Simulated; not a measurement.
# SiNH₇SO: molecular dynamics (part 1 of 3)

SiNH₇SO, computed with RKS CAM-B3LYP/def2-SVP.

It belongs to a series of runs on one base structure; here: dynamics from the highest image of the converged band. Figures and captions count atoms from 1; the log counts them from 0 in places.

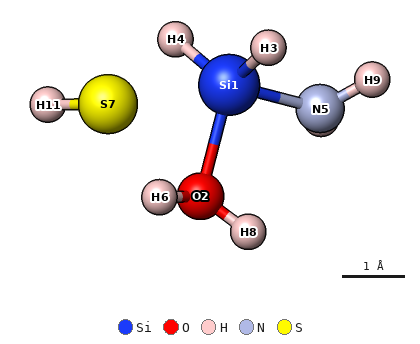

*The starting structure (ball-and-stick view, seen at a tilt; atoms are numbered from 1 in the order of the input).*

Results in brief:

| quantity | value |
| --- | --- |
| outcome | finished |
| mean temperature over the second half | 150 K |
| trajectory | 200 steps, 100 fs |
| ensemble | nve |
| temperature in the input | 300.0 K |
| time step | 0.5 fs |
| potential energy (last step) | −22354.5896 eV |
| mean-field energy (last step) | −22354.5896 eV |
| largest force (length of the vector) (last step) | 1.763 eV/Å |
| hardware | 4 threads of Arm Neoverse N1, 16 GiB of memory available, shared host |
| wall time | 7.1 min (CPU time 27 min) |
| peak memory | 0.25 GiB |

So short a trajectory is not equilibrated.

Input file:
```yaml
crystal:
  periodic: [false, false, false]
  atoms:
    - { symbol: Si, position_ang: [-0.296659, -0.319948, -0.371433] }
    - { symbol: O, position_ang: [0.5773, 0.810146, 0.850782] }
    - { symbol: H, position_ang: [0.247672, -0.625966, -1.715388] }
    - { symbol: H, position_ang: [-1.740771, -0.304405, -0.055023] }
    - { symbol: "N", position_ang: [0.414994, -1.698057, 0.463718] }
    - { symbol: H, position_ang: [0.571372, 1.675227, 0.275276] }
    - { symbol: S, position_ang: [-0.499151, 2.046511, -1.30565] }
    - { symbol: H, position_ang: [1.438099, 0.452026, 1.128711] }
    - { symbol: H, position_ang: [0.742132, -2.47364, -0.102623] }
    - { symbol: H, position_ang: [0.056455, -2.035273, 1.352556] }
    - { symbol: H, position_ang: [-1.511546, 2.473481, -0.521024] }
basis:
  gaussian: { orbitals: def2-SVP }
hamiltonian:
  xc: cam_b3lyp
md:
  timestep: 0.5
  n_steps: 200
  ensemble: nve
  temperature: 300.0
  initial_velocities: maxwell_boltzmann
  seed: 9697
```

Launch command:
```bash
dft run input.yaml --threads 4 --pin off --max-ram 5120MiB --backend cpu --events-out ev --progress --plain --runs-dir out
```

Log:
```
Engine: dft, aarch64-unknown-linux-gnu
Functional definition: CAM-B3LYP
  parameter alpha = 0.19
  parameter beta = 0.46
  parameter omega = 0.33/bohr
  parameter ac = 0.81
  exchange = (1 - alpha - beta)*b88_x + beta*b88_x_sr(omega) + alpha*exact_x + beta*exact_x_lr(omega)
  correlation = (1 - ac)*vwn5_c + ac*lyp_c
1028 factors; integrals over basis functions are off by at most 5.5e-4 eV
369 factors; integrals over basis functions are off by at most 9.2e-7 eV
mean field evaluation 1: about -22348.4945 eV, gradient 5.8e1 eV
mean field evaluation 2: about -22346.8858 eV, gradient 6.4e1 eV
mean field evaluation 4: about -22354.7774 eV, gradient 1.6e0 eV
mean field evaluation 8: about -22354.7919 eV, gradient 1.6e-1 eV
mean field evaluation 16: about -22354.7920 eV, gradient 2.6e-5 eV
mean field -22354.79197025 eV, -821.5234522845 hartree, gradient 2.6e-5 eV, S^2 0.000000; 0 other end points of the search recorded, 0 dependent functions left out
the calculation of the forces begins
reference -22354.79209136 eV, -821.5234567350 hartree; 26, 26 occupied and 73, 73 virtual orbitals, 1028 factors
md step     0: t =     0.00 fs  T =   300.0 K  F+E_penalty+E_count = -22354.79197025 eV  E_kin = 0.349002 eV  conserved = -22354.44296825 eV  (27 SCF iters)
these checks for a lower state are left out or cut short: starts, cluster_reference, orbital_swaps, neighbouring_geometries, increment
1028 factors; integrals over basis functions are off by at most 5.3e-4 eV
369 factors; integrals over basis functions are off by at most 9.2e-7 eV
mean field -22354.78376441 eV, -821.5231507256 hartree, gradient 5.7e-5 eV, S^2 0.000000; 0 other end points of the search recorded, 0 dependent functions left out
the calculation of the forces begins
reference -22354.78388562 eV, -821.5231551797 hartree; 26, 26 occupied and 73, 73 virtual orbitals, 1028 factors
md step     1: t =     0.50 fs  T =   293.1 K  F+E_penalty+E_count = -22354.78376441 eV  E_kin = 0.340929 eV  conserved = -22354.44283520 eV  (28 SCF iters)
[... from here on the SCF iterations and repeated set-up lines of each step are left out, up to the last step ...]
md step     2: t =     1.00 fs  T =   274.0 K  F+E_penalty+E_count = -22354.76118095 eV  E_kin = 0.318698 eV  conserved = -22354.44248276 eV  (28 SCF iters)
md step     3: t =     1.50 fs  T =   247.3 K  F+E_penalty+E_count = -22354.72976653 eV  E_kin = 0.287725 eV  conserved = -22354.44204122 eV  (28 SCF iters)
md step     4: t =     2.00 fs  T =   219.1 K  F+E_penalty+E_count = -22354.69649849 eV  E_kin = 0.254852 eV  conserved = -22354.44164622 eV  (28 SCF iters)
md step     5: t =     2.50 fs  T =   194.5 K  F+E_penalty+E_count = -22354.66763977 eV  E_kin = 0.226241 eV  conserved = -22354.44139868 eV  (28 SCF iters)
md step     6: t =     3.00 fs  T =   176.9 K  F+E_penalty+E_count = -22354.64712462 eV  E_kin = 0.205780 eV  conserved = -22354.44134494 eV  (28 SCF iters)
md step     7: t =     3.50 fs  T =   167.1 K  F+E_penalty+E_count = -22354.63582106 eV  E_kin = 0.194350 eV  conserved = -22354.44147119 eV  (27 SCF iters)
md step     8: t =     4.00 fs  T =   163.4 K  F+E_penalty+E_count = -22354.63176464 eV  E_kin = 0.190055 eV  conserved = -22354.44171001 eV  (27 SCF iters)
md step     9: t =     4.50 fs  T =   162.7 K  F+E_penalty+E_count = -22354.63125127 eV  E_kin = 0.189292 eV  conserved = -22354.44195878 eV  (27 SCF iters)
md step    10: t =     5.00 fs  T =   161.9 K  F+E_penalty+E_count = -22354.63046745 eV  E_kin = 0.188353 eV  conserved = -22354.44211477 eV  (28 SCF iters)
md step    11: t =     5.50 fs  T =   159.0 K  F+E_penalty+E_count = -22354.62708480 eV  E_kin = 0.184962 eV  conserved = -22354.44212297 eV  (28 SCF iters)
md step    12: t =     6.00 fs  T =   153.9 K  F+E_penalty+E_count = -22354.62108270 eV  E_kin = 0.179071 eV  conserved = -22354.44201140 eV  (27 SCF iters)
md step    13: t =     6.50 fs  T =   148.2 K  F+E_penalty+E_count = -22354.61429024 eV  E_kin = 0.172413 eV  conserved = -22354.44187766 eV  (27 SCF iters)
md step    14: t =     7.00 fs  T =   143.6 K  F+E_penalty+E_count = -22354.60889482 eV  E_kin = 0.167078 eV  conserved = -22354.44181715 eV  (27 SCF iters)
md step    15: t =     7.50 fs  T =   141.1 K  F+E_penalty+E_count = -22354.60598645 eV  E_kin = 0.164135 eV  conserved = -22354.44185149 eV  (27 SCF iters)
md step    16: t =     8.00 fs  T =   140.3 K  F+E_penalty+E_count = -22354.60518087 eV  E_kin = 0.163251 eV  conserved = -22354.44192983 eV  (27 SCF iters)
md step    17: t =     8.50 fs  T =   140.4 K  F+E_penalty+E_count = -22354.60532384 eV  E_kin = 0.163327 eV  conserved = -22354.44199663 eV  (27 SCF iters)
md step    18: t =     9.00 fs  T =   140.4 K  F+E_penalty+E_count = -22354.60533786 eV  E_kin = 0.163301 eV  conserved = -22354.44203647 eV  (27 SCF iters)
md step    19: t =     9.50 fs  T =   139.7 K  F+E_penalty+E_count = -22354.60452134 eV  E_kin = 0.162463 eV  conserved = -22354.44205827 eV  (29 SCF iters)
md step    20: t =    10.00 fs  T =   137.9 K  F+E_penalty+E_count = -22354.60249486 eV  E_kin = 0.160439 eV  conserved = -22354.44205553 eV  (27 SCF iters)
md step    21: t =    10.50 fs  T =   135.2 K  F+E_penalty+E_count = -22354.59928833 eV  E_kin = 0.157275 eV  conserved = -22354.44201289 eV  (28 SCF iters)
md step    22: t =    11.00 fs  T =   132.0 K  F+E_penalty+E_count = -22354.59551066 eV  E_kin = 0.153572 eV  conserved = -22354.44193879 eV  (28 SCF iters)
md step    23: t =    11.50 fs  T =   129.2 K  F+E_penalty+E_count = -22354.59217699 eV  E_kin = 0.150301 eV  conserved = -22354.44187607 eV  (29 SCF iters)
md step    24: t =    12.00 fs  T =   127.4 K  F+E_penalty+E_count = -22354.59007623 eV  E_kin = 0.148204 eV  conserved = -22354.44187200 eV  (28 SCF iters)
md step    25: t =    12.50 fs  T =   126.5 K  F+E_penalty+E_count = -22354.58910013 eV  E_kin = 0.147160 eV  conserved = -22354.44193973 eV  (29 SCF iters)
md step    26: t =    13.00 fs  T =   125.5 K  F+E_penalty+E_count = -22354.58809014 eV  E_kin = 0.146048 eV  conserved = -22354.44204207 eV  (29 SCF iters)
md step    27: t =    13.50 fs  T =   123.2 K  F+E_penalty+E_count = -22354.58543806 eV  E_kin = 0.143332 eV  conserved = -22354.44210629 eV  (29 SCF iters)
md step    28: t =    14.00 fs  T =   118.7 K  F+E_penalty+E_count = -22354.58019199 eV  E_kin = 0.138124 eV  conserved = -22354.44206839 eV  (28 SCF iters)
md step    29: t =    14.50 fs  T =   112.7 K  F+E_penalty+E_count = -22354.57301578 eV  E_kin = 0.131098 eV  conserved = -22354.44191742 eV  (28 SCF iters)
md step    30: t =    15.00 fs  T =   107.1 K  F+E_penalty+E_count = -22354.56629859 eV  E_kin = 0.124578 eV  conserved = -22354.44172059 eV  (27 SCF iters)
md step    31: t =    15.50 fs  T =   104.4 K  F+E_penalty+E_count = -22354.56308990 eV  E_kin = 0.121495 eV  conserved = -22354.44159466 eV  (27 SCF iters)
md step    32: t =    16.00 fs  T =   106.3 K  F+E_penalty+E_count = -22354.56532390 eV  E_kin = 0.123692 eV  conserved = -22354.44163153 eV  (27 SCF iters)
md step    33: t =    16.50 fs  T =   112.3 K  F+E_penalty+E_count = -22354.57244591 eV  E_kin = 0.130616 eV  conserved = -22354.44182946 eV  (27 SCF iters)
md step    34: t =    17.00 fs  T =   119.8 K  F+E_penalty+E_count = -22354.58145837 eV  E_kin = 0.139375 eV  conserved = -22354.44208306 eV  (27 SCF iters)
md step    35: t =    17.50 fs  T =   125.7 K  F+E_penalty+E_count = -22354.58852965 eV  E_kin = 0.146289 eV  conserved = -22354.44224094 eV  (28 SCF iters)
md step    36: t =    18.00 fs  T =   128.2 K  F+E_penalty+E_count = -22354.59128507 eV  E_kin = 0.149088 eV  conserved = -22354.44219691 eV  (27 SCF iters)
md step    37: t =    18.50 fs  T =   127.6 K  F+E_penalty+E_count = -22354.59040434 eV  E_kin = 0.148445 eV  conserved = -22354.44195948 eV  (28 SCF iters)
md step    38: t =    19.00 fs  T =   127.1 K  F+E_penalty+E_count = -22354.58947200 eV  E_kin = 0.147813 eV  conserved = -22354.44165935 eV  (28 SCF iters)
md step    39: t =    19.50 fs  T =   130.2 K  F+E_penalty+E_count = -22354.59299574 eV  E_kin = 0.151517 eV  conserved = -22354.44147872 eV  (27 SCF iters)
md step    40: t =    20.00 fs  T =   139.4 K  F+E_penalty+E_count = -22354.60366161 eV  E_kin = 0.162121 eV  conserved = -22354.44154100 eV  (28 SCF iters)
md step    41: t =    20.50 fs  T =   153.5 K  F+E_penalty+E_count = -22354.62046519 eV  E_kin = 0.178628 eV  conserved = -22354.44183700 eV  (28 SCF iters)
md step    42: t =    21.00 fs  T =   169.0 K  F+E_penalty+E_count = -22354.63881933 eV  E_kin = 0.196580 eV  conserved = -22354.44223961 eV  (28 SCF iters)
md step    43: t =    21.50 fs  T =   180.4 K  F+E_penalty+E_count = -22354.65245861 eV  E_kin = 0.209877 eV  conserved = -22354.44258146 eV  (28 SCF iters)
md step    44: t =    22.00 fs  T =   183.3 K  F+E_penalty+E_count = -22354.65600121 eV  E_kin = 0.213266 eV  conserved = -22354.44273474 eV  (28 SCF iters)
md step    45: t =    22.50 fs  T =   175.6 K  F+E_penalty+E_count = -22354.64696575 eV  E_kin = 0.204315 eV  conserved = -22354.44265082 eV  (29 SCF iters)
md step    46: t =    23.00 fs  T =   158.3 K  F+E_penalty+E_count = -22354.62657233 eV  E_kin = 0.184205 eV  conserved = -22354.44236747 eV  (29 SCF iters)
md step    47: t =    23.50 fs  T =   135.1 K  F+E_penalty+E_count = -22354.59918939 eV  E_kin = 0.157202 eV  conserved = -22354.44198752 eV  (28 SCF iters)
md step    48: t =    24.00 fs  T =   111.0 K  F+E_penalty+E_count = -22354.57073048 eV  E_kin = 0.129092 eV  conserved = -22354.44163890 eV  (28 SCF iters)
md step    49: t =    24.50 fs  T =    90.5 K  F+E_penalty+E_count = -22354.54667121 eV  E_kin = 0.105254 eV  conserved = -22354.44141741 eV  (28 SCF iters)
md step    50: t =    25.00 fs  T =    76.7 K  F+E_penalty+E_count = -22354.53054067 eV  E_kin = 0.089188 eV  conserved = -22354.44135246 eV  (28 SCF iters)
md step    51: t =    25.50 fs  T =    70.5 K  F+E_penalty+E_count = -22354.52341951 eV  E_kin = 0.082006 eV  conserved = -22354.44141399 eV  (28 SCF iters)
md step    52: t =    26.00 fs  T =    71.2 K  F+E_penalty+E_count = -22354.52436776 eV  E_kin = 0.082822 eV  conserved = -22354.44154533 eV  (28 SCF iters)
md step    53: t =    26.50 fs  T =    77.0 K  F+E_penalty+E_count = -22354.53130813 eV  E_kin = 0.089617 eV  conserved = -22354.44169132 eV  (28 SCF iters)
md step    54: t =    27.00 fs  T =    86.0 K  F+E_penalty+E_count = -22354.54191583 eV  E_kin = 0.100103 eV  conserved = -22354.44181313 eV  (28 SCF iters)
md step    55: t =    27.50 fs  T =    96.6 K  F+E_penalty+E_count = -22354.55425673 eV  E_kin = 0.112362 eV  conserved = -22354.44189481 eV  (28 SCF iters)
md step    56: t =    28.00 fs  T =   107.5 K  F+E_penalty+E_count = -22354.56705414 eV  E_kin = 0.125110 eV  conserved = -22354.44194380 eV  (28 SCF iters)
md step    57: t =    28.50 fs  T =   118.3 K  F+E_penalty+E_count = -22354.57958141 eV  E_kin = 0.137601 eV  conserved = -22354.44198011 eV  (28 SCF iters)
md step    58: t =    29.00 fs  T =   128.4 K  F+E_penalty+E_count = -22354.59134608 eV  E_kin = 0.149326 eV  conserved = -22354.44202031 eV  (28 SCF iters)
md step    59: t =    29.50 fs  T =   137.3 K  F+E_penalty+E_count = -22354.60183334 eV  E_kin = 0.159772 eV  conserved = -22354.44206168 eV  (28 SCF iters)
md step    60: t =    30.00 fs  T =   144.8 K  F+E_penalty+E_count = -22354.61051920 eV  E_kin = 0.168432 eV  conserved = -22354.44208672 eV  (28 SCF iters)
md step    61: t =    30.50 fs  T =   150.5 K  F+E_penalty+E_count = -22354.61711114 eV  E_kin = 0.175032 eV  conserved = -22354.44207929 eV  (28 SCF iters)
md step    62: t =    31.00 fs  T =   154.5 K  F+E_penalty+E_count = -22354.62178787 eV  E_kin = 0.179750 eV  conserved = -22354.44203785 eV  (27 SCF iters)
md step    63: t =    31.50 fs  T =   157.5 K  F+E_penalty+E_count = -22354.62523718 eV  E_kin = 0.183261 eV  conserved = -22354.44197581 eV  (27 SCF iters)
md step    64: t =    32.00 fs  T =   160.4 K  F+E_penalty+E_count = -22354.62845857 eV  E_kin = 0.186542 eV  conserved = -22354.44191632 eV  (27 SCF iters)
md step    65: t =    32.50 fs  T =   163.8 K  F+E_penalty+E_count = -22354.63239069 eV  E_kin = 0.190502 eV  conserved = -22354.44188890 eV  (28 SCF iters)
md step    66: t =    33.00 fs  T =   168.1 K  F+E_penalty+E_count = -22354.63744792 eV  E_kin = 0.195533 eV  conserved = -22354.44191533 eV  (28 SCF iters)
md step    67: t =    33.50 fs  T =   172.9 K  F+E_penalty+E_count = -22354.64318008 eV  E_kin = 0.201188 eV  conserved = -22354.44199224 eV  (29 SCF iters)
md step    68: t =    34.00 fs  T =   177.3 K  F+E_penalty+E_count = -22354.64832578 eV  E_kin = 0.206238 eV  conserved = -22354.44208752 eV  (28 SCF iters)
md step    69: t =    34.50 fs  T =   179.8 K  F+E_penalty+E_count = -22354.65129435 eV  E_kin = 0.209131 eV  conserved = -22354.44216326 eV  (29 SCF iters)
md step    70: t =    35.00 fs  T =   179.3 K  F+E_penalty+E_count = -22354.65075388 eV  E_kin = 0.208556 eV  conserved = -22354.44219740 eV  (29 SCF iters)
md step    71: t =    35.50 fs  T =   175.2 K  F+E_penalty+E_count = -22354.64601774 eV  E_kin = 0.203837 eV  conserved = -22354.44218041 eV  (28 SCF iters)
md step    72: t =    36.00 fs  T =   167.7 K  F+E_penalty+E_count = -22354.63724716 eV  E_kin = 0.195145 eV  conserved = -22354.44210247 eV  (28 SCF iters)
md step    73: t =    36.50 fs  T =   157.9 K  F+E_penalty+E_count = -22354.62561772 eV  E_kin = 0.183660 eV  conserved = -22354.44195778 eV  (28 SCF iters)
md step    74: t =    37.00 fs  T =   147.5 K  F+E_penalty+E_count = -22354.61337111 eV  E_kin = 0.171604 eV  conserved = -22354.44176715 eV  (28 SCF iters)
md step    75: t =    37.50 fs  T =   139.1 K  F+E_penalty+E_count = -22354.60345529 eV  E_kin = 0.161868 eV  conserved = -22354.44158778 eV  (28 SCF iters)
md step    76: t =    38.00 fs  T =   135.1 K  F+E_penalty+E_count = -22354.59862576 eV  E_kin = 0.157132 eV  conserved = -22354.44149383 eV  (27 SCF iters)
md step    77: t =    38.50 fs  T =   136.5 K  F+E_penalty+E_count = -22354.60031740 eV  E_kin = 0.158785 eV  conserved = -22354.44153236 eV  (27 SCF iters)
md step    78: t =    39.00 fs  T =   142.9 K  F+E_penalty+E_count = -22354.60792753 eV  E_kin = 0.166237 eV  conserved = -22354.44169100 eV  (27 SCF iters)
md step    79: t =    39.50 fs  T =   152.3 K  F+E_penalty+E_count = -22354.61901723 eV  E_kin = 0.177120 eV  conserved = -22354.44189695 eV  (27 SCF iters)
md step    80: t =    40.00 fs  T =   161.9 K  F+E_penalty+E_count = -22354.63042911 eV  E_kin = 0.188375 eV  conserved = -22354.44205421 eV  (27 SCF iters)
md step    81: t =    40.50 fs  T =   169.9 K  F+E_penalty+E_count = -22354.63974693 eV  E_kin = 0.197649 eV  conserved = -22354.44209780 eV  (29 SCF iters)
md step    82: t =    41.00 fs  T =   175.6 K  F+E_penalty+E_count = -22354.64627937 eV  E_kin = 0.204248 eV  conserved = -22354.44203087 eV  (27 SCF iters)
md step    83: t =    41.50 fs  T =   179.7 K  F+E_penalty+E_count = -22354.65100710 eV  E_kin = 0.209087 eV  conserved = -22354.44192017 eV  (27 SCF iters)
md step    84: t =    42.00 fs  T =   183.7 K  F+E_penalty+E_count = -22354.65557522 eV  E_kin = 0.213727 eV  conserved = -22354.44184818 eV  (27 SCF iters)
md step    85: t =    42.50 fs  T =   188.4 K  F+E_penalty+E_count = -22354.66104752 eV  E_kin = 0.219189 eV  conserved = -22354.44185821 eV  (27 SCF iters)
```
